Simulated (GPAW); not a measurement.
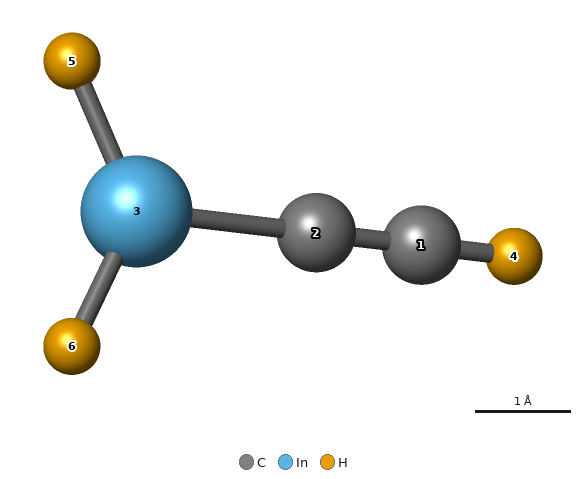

Fig. 1: The input geometry (ball-and-stick view, seen at a tilt; atoms are numbered from 1 in the order of the input). Sticks mark near contacts. Bond lengths as drawn: C–C 1.24 Å, C–H 1.09 Å, C–In 2.12 Å and H–In 1.72 Å.

Frequency calculation of C2H3In

System: C2H3In.
Method: BLYP/dzp, RKS, dispersion D3(0), scalar-relativistic datasets (GPAW 26.7.0).

The geometry was optimised with BLYP/lcao.

Input file (c2h3in_vib.py):
```python
from ase.calculators.mixing import SumCalculator
from ase.io import read
from ase.thermochemistry import IdealGasThermo
from ase.vibrations import Vibrations
from dftd3.ase import DFTD3
from gpaw import GPAW, setup_paths
from gpaw.atom.configurations import parameters
from gpaw.atom.generator import Generator

# Set up the molecule
atoms = read('relaxed.xyz')

# No datasets are shipped for this functional: make them
for symbol in ['C', 'H', 'In']:
    Generator(symbol, xcname='BLYP', scalarrel=True, nofiles=True, txt=None).run(**parameters[symbol])
setup_paths.insert(0, '.')

# GPAW settings
calc = GPAW(mode='lcao',
            basis='dzp',
            h=0.2,
            xc='BLYP',
            convergence={'density': 1e-05},
            maxiter=150,
            symmetry='off',
            txt='c2h3in.txt')
atoms.calc = SumCalculator([DFTD3(method='BLYP', damping='d3zero'), calc])

energy = atoms.get_potential_energy()
vib = Vibrations(atoms, delta=0.01)
vib.run()
vib.summary()
freqs = vib.get_frequencies()
zpe = vib.get_zero_point_energy()

thermo = IdealGasThermo(vib_energies=vib.get_energies(), potentialenergy=energy, atoms=atoms, geometry='nonlinear',
                        symmetrynumber=2, spin=0.0, ignore_imag_modes=True)
H = thermo.get_enthalpy(1000.0, verbose=False)
S = thermo.get_entropy(1000.0, 1000.0, verbose=False)
G = thermo.get_gibbs_energy(temperature=1000.0, pressure=1000.0)
```

File relaxed.xyz:
```
6
Lattice="10.4 0.0 0.0 0.0 14.4 0.0 0.0 0.0 12.0" Properties=species:S:1:pos:R:3:forces:R:3 energy=-24.41534879151972 pbc="F F F"
C        4.82076903       5.65058323       6.03162037       0.00471688       0.01804383      -0.00308704
C        4.93913546       6.88299877       6.02180210       0.00403504      -0.03853681      -0.00170783
In       5.14191322       8.99027915       6.00655216      -0.00943123      -0.03853836       0.00569995
H        4.71422032       4.56417162       6.04147204      -0.00573966      -0.00435327       0.00692721
H        5.68824222       9.68887821       4.53040065       0.01365398       0.03184833      -0.02486587
H        4.74338803       9.80472366       7.47079806      -0.00542542       0.03482295       0.03298595
```

Hardware: 1 thread of Intel Xeon (Granite Rapids), 128 GiB of memory available, shared host.

Run as:
```bash
python3 c2h3in_vib.py
```

What the program printed:
```
---------------------
  #    meV     cm^-1
---------------------
  0   24.1i    194.1i
  1   13.8i    111.4i
  2    8.4i     67.8i
  3    1.2i      9.7i
  4    9.1      73.3
  5   11.0      88.5
  6   23.6     190.0
  7   26.7     215.4
  8   46.7     376.4
  9   52.2     420.8
 10   66.1     532.8
 11   74.9     604.4
 12   77.2     622.5
 13   80.9     652.3
 14  211.1    1702.5
 15  218.0    1758.7
 16  247.5    1996.6
 17  413.8    3337.7
---------------------
Zero-point energy: 0.779 eV
Enthalpy components at T = 1000.00 K:
===============================
Enthalpy components at T = 1000.00 K:
===============================
E_pot                -24.415 eV
E_ZPE                  0.769 eV
Cv_trans (0->T)        0.129 eV
Cv_rot (0->T)          0.129 eV
Cv_vib (0->T)          0.550 eV
-------------------------------
U                    -22.838 eV
===============================
(C_v -> C_p)           0.086 eV
-------------------------------
H                    -22.752 eV
===============================

Entropy components at T = 1000.00 K and P = 1000.0 Pa:
=================================================
{"":15s}{"S":13s}     {"T*S:13s}
S_trans (1 bar)    0.0020294 eV/K        2.029 eV
S_rot              0.0011145 eV/K        1.114 eV
S_elec             0.0000000 eV/K        0.000 eV
S_vib              0.0011395 eV/K        1.139 eV
S (1 bar -> P)     0.0003968 eV/K        0.397 eV
-------------------------------------------------
S                  0.0046802 eV/K        4.680 eV
=================================================

Free energy components at T = 1000.00 K and P = 1000.0 Pa:
=======================
    H        -22.752 eV
 -T*S         -4.680 eV
-----------------------
    G        -27.432 eV
=======================
```

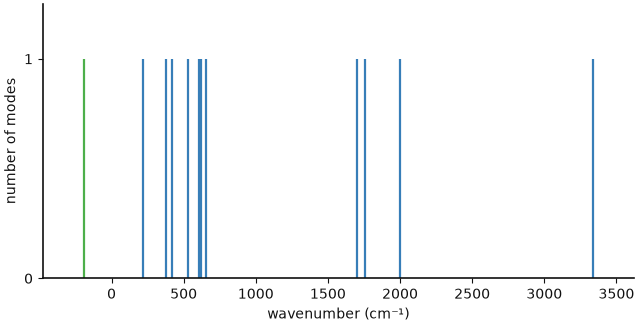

Fig. 2: Harmonic vibrational wavenumbers from the force constants; neighbouring modes closer than 16 cm⁻¹ are counted in one stick, and imaginary ones are drawn at negative wavenumbers. 12 modes from 194i to 3338 cm⁻¹, 1 imaginary beyond 8i (194i cm⁻¹): a first-order saddle point, if the geometry is stationary.

Summary:

```tsv
quantity	value
outcome	converged
energy relative to the program's reference atoms	−24.4153 eV
basis functions	64
zero-point energy	0.027839 hartree
wavenumbers, lowest and highest	194i and 3338 cm⁻¹
wall time	4 min
peak memory	0.6 GiB
```

Remarks:

The record of the run, not the program, notes: datasets made with stock radii, not tested.
